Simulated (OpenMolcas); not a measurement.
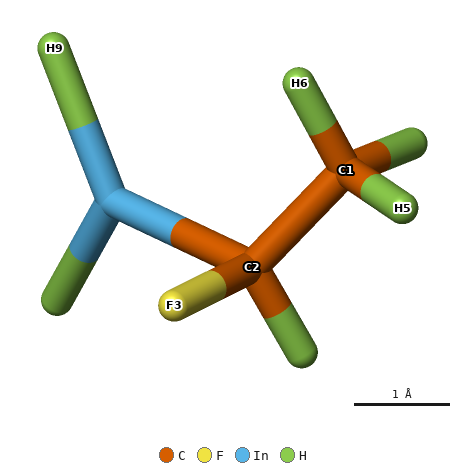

Fig. 1: The input geometry (stick view, seen at a tilt; atoms are numbered from 1 in the order of the input). Sticks mark near contacts. Bond lengths as drawn: C–C 1.50 Å, C–F 1.41 Å, C–H 1.09 to 1.10 Å, C–In 2.20 Å and H–In 1.73 Å.

# Single-point calculation, with input and output: C₂H₆FIn (part 1 of 2)

- system: C₂H₆FIn
- method: CASPT2/ANO-RCC-VDZ, DKH2 (OpenMolcas 26.06)

The geometry comes from this level: PBE0-D4/def2-TZVP.

### Log
```
--- Start Module: gateway ---

                                              &GATEWAY

                       available to each process: 1.9 GB of memory, 1 thread

++    Symmetry information:
      ---------------------

                    Character Table for C1

                             E
                    a        1  x, y, xy, Rz, z, xz, Ry, yz, Rx, I
--

++    Basis set information:
      ----------------------

      Basis set label: C.ANO-RCC...3S2P.

      Electronic valence basis set:
      ------------------
      Associated Effective Charge   6.000000 au
      Associated Actual Charge      6.000000 au
      Nuclear Model: Point charge

      Shell  nPrim  nBasis  Cartesian Spherical Contaminant
         s      14       3        X
         p       9       2        X

      Basis set label: F.ANO-RCC...3S2P.

      Electronic valence basis set:
      ------------------
      Associated Effective Charge   9.000000 au
      Associated Actual Charge      9.000000 au
      Nuclear Model: Point charge

      Shell  nPrim  nBasis  Cartesian Spherical Contaminant
         s      14       3        X
         p       9       2        X

      Basis set label: IN.ANO-RCC...6S5P2D.

      Electronic valence basis set:
      ------------------
      Associated Effective Charge  49.000000 au
      Associated Actual Charge     49.000000 au
      Nuclear Model: Point charge

      Shell  nPrim  nBasis  Cartesian Spherical Contaminant
         s      22       6        X
         p      19       5        X
         d      13       2                 X

      Basis set label: H.ANO-RCC...2S.

      Electronic valence basis set:
      ------------------
      Associated Effective Charge   1.000000 au
      Associated Actual Charge      1.000000 au
      Nuclear Model: Point charge

      Shell  nPrim  nBasis  Cartesian Spherical Contaminant
         s       8       2        X
--

++    Molecular structure info:
      -------------------------

                    ************************************************
                    **** Cartesian Coordinates / bohr, angstrom ****
                    ************************************************

     Center  Label                x              y              z                     x              y              z
        1      C1              -0.266073       2.368961      -1.086970             -0.140800       1.253600      -0.575200
        2      C2               1.197708       0.340151       0.259270              0.633800       0.180000       0.137200
        3      F3               1.644440       1.128355       2.773740              0.870200       0.597100       1.467800
        4      IN4             -0.727923      -3.298517       0.800866             -0.385200      -1.745500       0.423800
        5      H5               0.739450       4.177240      -1.023287              0.391300       2.210500      -0.541500
        6      H6              -2.138981       2.641081      -0.262861             -1.131900       1.397600      -0.139100
        7      H7              -0.513817       1.850609      -3.073829             -0.271900       0.979300      -1.626600
        8      H8               3.063624       0.104124      -0.596776              1.621200       0.055100      -0.315800
        9      H9              -3.930441      -3.205353       1.441294             -2.079900      -1.696200       0.762700
       10      H10              0.931824      -6.106650       0.768363              0.493100      -3.231500       0.406600

                    ***************************************
                    *    InterNuclear Distances / bohr    *
                    ***************************************

               1 C1            2 C2            3 F3            4 IN4           5 H5            6 H6
    1 C1       0.000000
    2 C2       2.840967        0.000000
    3 F3       4.482661        2.672713        0.000000
    4 IN4      5.991455        4.152262        5.396067        0.000000
    5 H5       2.070025        4.071634        4.952990        7.833751        0.000000
    6 H6       2.064216        4.086612        5.081688        6.196889        3.350133        0.000000
    7 H7       2.068253        4.039845        6.274853        6.447681        3.344938        3.341788
    8 H8       4.056681        2.066438        3.797830        5.282726        4.708924        5.797823
    9 H9       7.133911        6.345526        7.185802        3.267255        9.076603        6.347777
   10 H10      8.758607        6.472334        7.541529        3.262120       10.440565        9.328240

               7 H7            8 H8            9 H9           10 H10
    7 H7       0.000000
    8 H8       4.688719        0.000000
    9 H9       7.590943        8.001457        0.000000
   10 H10      8.953786        6.706854        5.701928        0.000000

                    *******************************************
                    *    InterNuclear Distances / angstrom    *
                    *******************************************

               1 C1            2 C2            3 F3            4 IN4           5 H5            6 H6
    1 C1       0.000000
    2 C2       1.503375        0.000000
    3 F3       2.372122        1.414339        0.000000
    4 IN4      3.170541        2.197283        2.855475        0.000000
    5 H5       1.095410        2.154616        2.621010        4.145442        0.000000
    6 H6       1.092336        2.162542        2.689114        3.279252        1.772814        0.000000
    7 H7       1.094472        2.137794        3.320509        3.411966        1.770065        1.768398
    8 H8       2.146703        1.093512        2.009725        2.795498        2.491855        3.068076
    9 H9       3.775103        3.357908        3.802562        1.728957        4.803131        3.359099
   10 H10      4.634855        3.425012        3.990805        1.726239        5.524909        4.936292

               7 H7            8 H8            9 H9           10 H10
    7 H7       0.000000
    8 H8       2.481163        0.000000
    9 H9       4.016954        4.234189        0.000000
   10 H10      4.738139        3.549114        3.017330        0.000000

                    **************************************
                    *    Valence Bond Angles / degree    *
                    **************************************
                          Atom centers                 Phi
                      2 C2       1 C1       5 H5       111.04
                      2 C2       1 C1       6 H6       111.87
                      2 C2       1 C1       7 H7       109.75
                      5 H5       1 C1       6 H6       108.26
                      5 H5       1 C1       7 H7       107.86
                      6 H6       1 C1       7 H7       107.93
                      1 C1       2 C2       3 F3       108.74
                      1 C1       2 C2       8 H8       110.52
                      3 F3       2 C2       8 H8       105.81

           ***************************************************************
           *              Valence Dihedral Angles / degree               *
           ***************************************************************
                    Atom centers                       Phi1     Phi2     Theta
           5 H5       1 C1       2 C2       8 H8        111.04   110.52   -58.87
           6 H6       1 C1       2 C2       8 H8        111.87   110.52  -179.94
           7 H7       1 C1       2 C2       8 H8        109.75   110.52    60.29
           3 F3       2 C2       1 C1       5 H5        108.74   111.04    56.87
           3 F3       2 C2       1 C1       6 H6        108.74   111.87   -64.20
           3 F3       2 C2       1 C1       7 H7        108.74   109.75   176.02
--

            Nuclear Potential Energy            340.98967079 au

--- Stop Module: gateway /rc=_RC_ALL_IS_WELL_ ---

--- Start Module: seward ---

                                              &SEWARD

                       available to each process: 1.9 GB of memory, 1 thread

               SEWARD will generate:
                  Multipole Moment integrals up to order  2
                  Kinetic Energy integrals
                  Nuclear Attraction integrals (point charge)
                  One-Electron Hamiltonian integrals
                  Velocity integrals
                  Relativistic Douglas-Kroll-Hess integrals:
                    - Parametrization         : EXP
                    - DKH order of Hamiltonian: 2
                    - DKH order of Properties : 0
                         - multipole moment operators
                         - electric potential operators
                         - contact operators
                  Orbital angular momentum around ( -0.2628  -1.9860   0.8052 )
                  Velocity quadrupole around ( -0.2628  -1.9860   0.8052 )
                  Atomic mean-field integrals
                  Two-Electron Repulsion integrals

                   Integrals are discarded if absolute value <: 1.00E-14
                   Integral cutoff threshold is set to       <: 1.00E-16

            Nuclear Potential Energy            340.98967079 au

      Basis set specifications :
      Symmetry species         a
      Basis functions           70

--- Stop Module: seward /rc=_RC_ALL_IS_WELL_ ---
--- Module seward spent 9 seconds ---

--- Start Module: rasscf ---

                                              &RASSCF

                       available to each process: 1.9 GB of memory, 1 thread

      Header of the ONEINT file:
      --------------------------

      OrdInt status: non-squared

      Cartesian coordinates in angstrom:
      -----------------------------------------------------
      No.  Label        X            Y            Z
      -----------------------------------------------------
       1   C1        -0.14080000   1.25360000  -0.57520000
       2   C2         0.63380000   0.18000000   0.13720000
       3   F3         0.87020000   0.59710000   1.46780000
       4   IN4       -0.38520000  -1.74550000   0.42380000
       5   H5         0.39130000   2.21050000  -0.54150000
       6   H6        -1.13190000   1.39760000  -0.13910000
       7   H7        -0.27190000   0.97930000  -1.62660000
       8   H8         1.62120000   0.05510000  -0.31580000
       9   H9        -2.07990000  -1.69620000   0.76270000
      10   H10        0.49310000  -3.23150000   0.40660000
      -----------------------------------------------------
      Nuclear repulsion energy =  340.98967079

++    Wave function specifications:
      -----------------------------

      Number of closed shell electrons          68
      Number of electrons in active shells       8
      Max number of holes in RAS1 space          0
      Max nr of electrons in RAS3 space          0
      Number of inactive orbitals               34
      Number of active orbitals                  7
      Number of secondary orbitals              29
      Spin quantum number                      0.0
      State symmetry                             1
--

++    Orbital specifications:
      -----------------------

      Symmetry species                           1
                                                 a
      Frozen orbitals                            0
      Inactive orbitals                         34
      Active orbitals                            7
      RAS1 orbitals                              0
      RAS2 orbitals                              7
      RAS3 orbitals                              0
      Secondary orbitals                        29
      Deleted orbitals                           0
      Number of basis functions                 70
--

++    CI expansion specifications:
      ----------------------------

      Number of CSFs                           490
      Number of spin combinations              630
      Number of determinants                  1225
      Number of root(s) required                 1
      Root chosen for geometry opt.              1
      CI root used                               1

      highest root included in the CI            1
      max. size of the explicit Hamiltonian    200
--

++    Optimization specifications:
      ----------------------------

      RASSCF algorithm: Conventional
      Maximum number of macro iterations       200
      Maximum number of SX iterations          100
      Threshold for RASSCF energy            1.000E-08
      Threshold for max MO rotation          1.000E-01
      Threshold for max BLB element          1.000E-04
      Level shift parameter                  5.000E-01
      Make Quasi-Newton update
--

      The MO-coefficients are taken from the file:
      step2.RasOrb
      Title: RASSCF average (pseudo-natural) orbitals

      Total molecular charge    0.00

      ************************************************************************************************************************
      *                                            Wave function control section                                             *
      ************************************************************************************************************************

                                         RASSCF iterations: Energy and convergence statistics
                                         ----------------------------------------------------
```

Timing: the OpenMolcas run behind this (10 atoms in its input) needed 14 s on one thread of Intel Xeon Platinum 8375C (Ice Lake). Launch command: `pymolcas step18.inp > step18.log`. The host was shared with other jobs, which can slow a run.
